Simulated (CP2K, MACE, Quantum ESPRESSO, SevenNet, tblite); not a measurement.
# How strongly do the parts of MoS2 on Al(111) (57 atoms) bind? Programs compared

Aim: the interaction energy between the parts of MoS2 on Al(111) (57 atoms) at a plane-wave level, and what other programs and methods make of it.

The results are calculated values.

## (1) Set-up

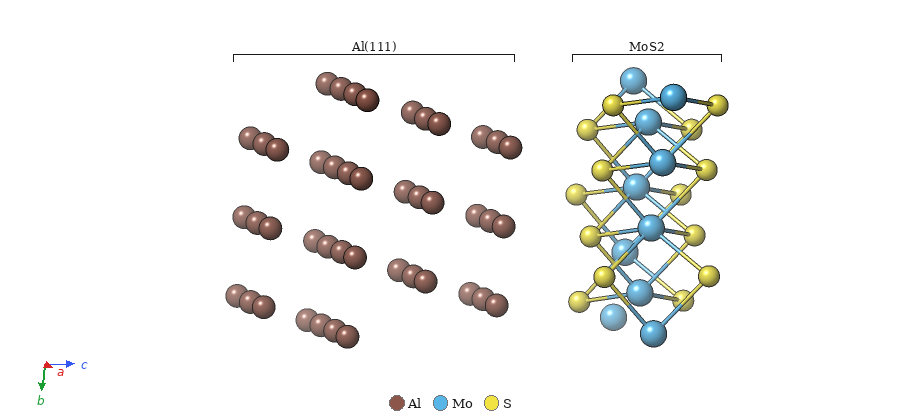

The cell (aluminium brown, molybdenum blue, sulfur yellow). Bonds to atoms that aren't drawn are left out. Some periodic images of atoms are drawn too.

The cell holds 57 atoms (36 Al, 7 Mo and 14 S), with edges of 8.41, 8.41 and 28.08 Å. Recipe: 1 layer(s) of MoS2 at its own lattice constant on a slab of Al(111) strained in the plane by up to 1.8 % to a common cell of 61 Å^2; gaps of 2.95 Å as starting values, 15 Å of vacuum, lowest layers held; not relaxed, displaced by a Gaussian of 0.01 Å. Lattice constants are starting values near those of PBE. Regions: Al(111), 36 atoms; MoS2, 21 atoms.

## (2) The reference input

Quantum ESPRESSO 7.5: Kohn-Sham DFT, PBE+D3(BJ), SSSP efficiency 1.3.0 pseudopotentials, plane waves. Its input, pw.in, for the unchanged cell:

```
&control
  calculation = 'scf'
  pseudo_dir = './pseudo'
  outdir = './tmp'
  disk_io = 'none'
  tprnfor = .true.
/
&system
  ibrav = 0
  nat = 57
  ntyp = 3
  ecutwfc = 45
  ecutrho = 360
  nosym = .true.
  occupations = 'smearing'
  smearing = 'fd'
  degauss = 0.003675
  vdw_corr = 'dft-d3'
  dftd3_version = 4
  dftd3_threebody = .false.
/
&electrons
  conv_thr = 2.9e-07
  electron_maxstep = 100
  mixing_beta = 0.2
  mixing_mode = 'local-TF'
  diagonalization = 'david'
/
ATOMIC_SPECIES
Al 26.982 Al.upf
Mo 95.950 Mo.upf
S 32.060 S.upf
CELL_PARAMETERS angstrom
8.41349 -0.00000 0.00000
-4.20674 7.28630 0.00000
0.00000 0.00000 28.07749
ATOMIC_POSITIONS crystal
Al 0.11262 0.22138 0.26693
Al 0.99932 0.00119 0.34937
Al 0.22377 0.11007 0.43338
Al 0.11182 0.22423 0.51560
[... 51 atom lines left out ...]
S 0.80999 0.04897 0.73296
S 0.81083 0.04502 0.62117
K_POINTS gamma
```

```console
$ OMP_NUM_THREADS=1 mpirun -np 4 pw.x -in pw.in > output.txt
```

Wall time 6.1 min (4 MPI ranks of Arm Neoverse V2, shared host); peak memory 4.1 GiB.

It converged with an r.m.s. force component of 0.22 eV/Å.

## (3) The levels

Every level solves the same cells as single points, and levels with atom-centred bases add cells with ghost atoms. CPU time is summed over a level's finished runs, on a host shared with the other runs, so it is rough; the force column is the median over cells of the r.m.s. difference of force components from the reference.

```
                       level                      basis or training data  k-points  runs finished  CPU time  peak memory (GiB)  force difference (meV/Å)
              QE, PBE+D3(BJ)     plane waves, SSSP efficiency, 45/360 Ry         Γ         7 of 7     2.4 h                4.1                 reference
CP2K double zeta, PBE+D3(BJ)        DZVP-UZH, GTH-PBE potentials, 600 Ry         Γ         9 of 9         -                  -                        71
    CP2K double zeta, PBE+D4        DZVP-UZH, GTH-PBE potentials, 600 Ry         Γ         9 of 9         -                  -                        63
                     QE, PBE     plane waves, SSSP efficiency, 45/360 Ry         Γ         7 of 7     2.3 h                4.1                        39
             tblite GFN1-xTB  tight binding with its own dispersion term         Γ         6 of 7         -                  -                       526
           MACE MP-0b3 medium          trained on PBE(+U) plane-wave data         -         7 of 7         -                  -                       121
                SevenNet l3i5          trained on PBE(+U) plane-wave data         -         7 of 7         -                  -                       112
```

Runs without a converged result: tblite GFN1-xTB, 1 single point (not converged). A level enters a table below only where it finished every cell that the table needs.

The reference's own r.m.s. force component runs from 165 to 242 meV/Å over these cells.

## (4) Interaction energy

Whole cell less its two parts, each frozen at its place in the whole and solved in the same cell at the same level, so that each level's energy zero cancels. The face is 61.30 Å²; the nearest atoms of the two parts stand 3.01 Å apart. Counterpoise: each part solved again with the other's basis functions left in place, without its atoms.

| level | interaction (eV) | per area (meV/Å²) | with counterpoise (meV/Å²) | pairwise dispersion term (meV/Å²) | the rest (meV/Å²) | net force on the upper part, outwards (eV/Å) |
| --- | --- | --- | --- | --- | --- | --- |
| QE, PBE+D3(BJ) | -2.478 | -40.4 | - | -37.9 | -2.5 | -1.62 |
| CP2K double zeta, PBE+D3(BJ) | -2.742 | -44.7 | -40.1 | -37.6 | -7.1 | -1.59 |
| CP2K double zeta, PBE+D4 | -2.480 | -40.4 | -35.8 | -33.3 | -7.1 | -1.50 |
| QE, PBE | -0.153 | -2.5 | - | - | - | -0.33 |
| tblite GFN1-xTB | -11.301 | -184.3 | - | - | - | -5.51 |
| MACE MP-0b3 medium | -1.439 | -23.5 | - | - | - | -0.98 |
| SevenNet l3i5 | -0.006 | -0.1 | - | - | - | 0.10 |

The rest is the uncorrected interaction less the dispersion term. Worked for the reference: -37024.5973 eV for the whole, less -19344.1208 and -17677.9986 eV for the parts, leaves -2.4779 eV; over 61.30 Å² that is -40.4 meV/Å², or -0.65 J/m².

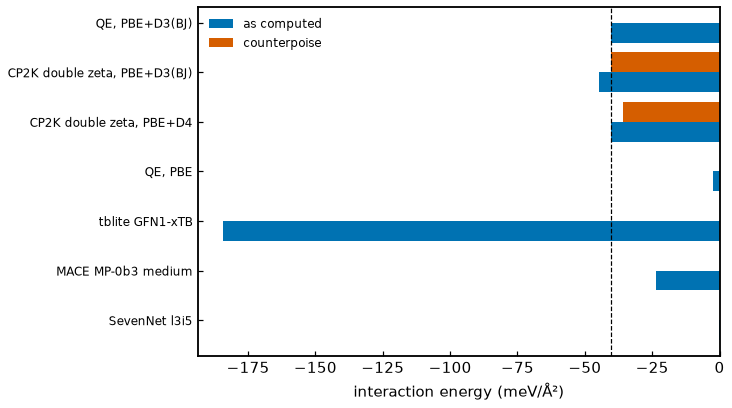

Interaction energy per area by level; the dashed line is the plane-wave reference.

## (5) Moving the upper part

The upper part is moved rigidly along the normal; energies are in meV/Å², less that of the unmoved cell at the same level, with no counterpoise.

```csv
level,-0.3 Å,+0.4 Å,+1.2 Å,+3 Å
"QE, PBE+D3(BJ)",-6.72,9.04,21.19,34.05
"CP2K double zeta, PBE+D3(BJ)",-6.00,9.60,23.59,38.40
"CP2K double zeta, PBE+D4",-5.54,9.11,22.37,35.85
"QE, PBE",-0.07,1.17,1.28,2.25
tblite GFN1-xTB,-28.75,32.29,81.42,-
MACE MP-0b3 medium,-2.81,6.40,17.99,23.48
SevenNet l3i5,4.68,1.25,-0.31,0.11
```

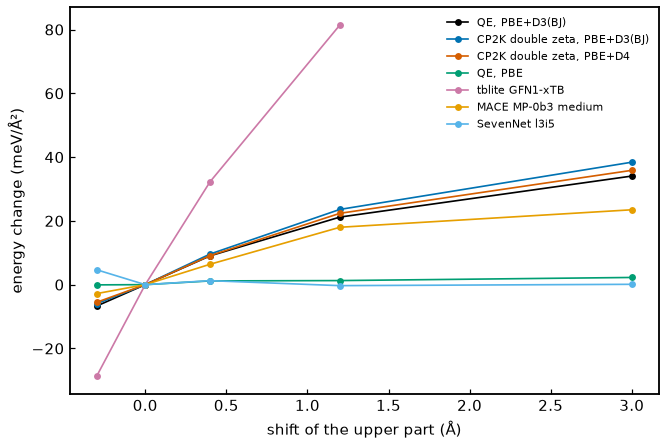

Energy against the shift of the upper part.

## (6) Outcome

With plane waves (PBE+D3(BJ)) the parts bind by 40.4 meV/Å² at this geometry: the dispersion term gives -37.9 and the rest -2.5 meV/Å². The reference's net force on the upper part is 1.6 eV/Å towards the lower one, so its minimum lies at another spacing. CP2K double zeta, PBE+D3(BJ) gives -44.7 meV/Å²; counterpoise takes 4.6 off the binding and leaves -40.1, closer to the reference, which lies between the two.

CP2K double zeta, PBE+D3(BJ) shares the reference's dispersion term within 1 meV/Å², so agreement with it tests only the rest. The net force on the upper part has the other sign in SevenNet l3i5. QE, PBE gives -2.5 meV/Å², which is the reference less its dispersion term, as it must be. Other functionals: CP2K double zeta, PBE+D4 -40.4 (-35.8 with counterpoise) meV/Å², to be set against -44.7 (-40.1 with counterpoise) for PBE+D3(BJ) in the same program and basis. The learned potentials give -23.5 (MACE MP-0b3 medium) and -0.1 (SevenNet l3i5) meV/Å². They carry no dispersion term, so the fair yardstick is the reference without it, -2.5 meV/Å². MACE MP-0b3 medium lies over 10 meV/Å² from it. tblite GFN1-xTB gives -184.3 meV/Å², 4.6 times the reference. Among the positions run, the reference is lowest at -0.3 Å, an end of the range; SevenNet l3i5 at +1.2 Å.

Caveats: The parts are frozen, so their deformation isn't counted. Without counterpoise, atom-centred bases tend to overbind, since each part borrows the other's functions; counterpoise can overcorrect a small basis. The parts also feel their periodic images across the vacuum, and no dipole correction is made. No level relaxed the geometry, so these aren't equilibrium binding energies. The reference samples only Γ, in a cell whose shortest periodic width is 7 Å. The reference isn't exact: its cutoffs and mesh weren't converged further here. The learned potentials mimic data converged in k, so the sampling error of the reference's coarse mesh counts against them here, while programs on the same mesh share it. Spin–orbit coupling is left out. The reference has no spin polarisation, so local moments can't form. Where levels are smeared, the DFT runs use Fermi–Dirac occupations at 580 K (0.05 eV), and energies are free energies.

[Logs are printed without paths, hosts, clocks, repeated set-up lines and the standing remarks that a program may print on its own settings, such as how far it seeks lower states.]

[Hosts, paths, dates, database ids (printed as entryN), source tags and the programs' standing remarks are cut or masked in the printed files.]
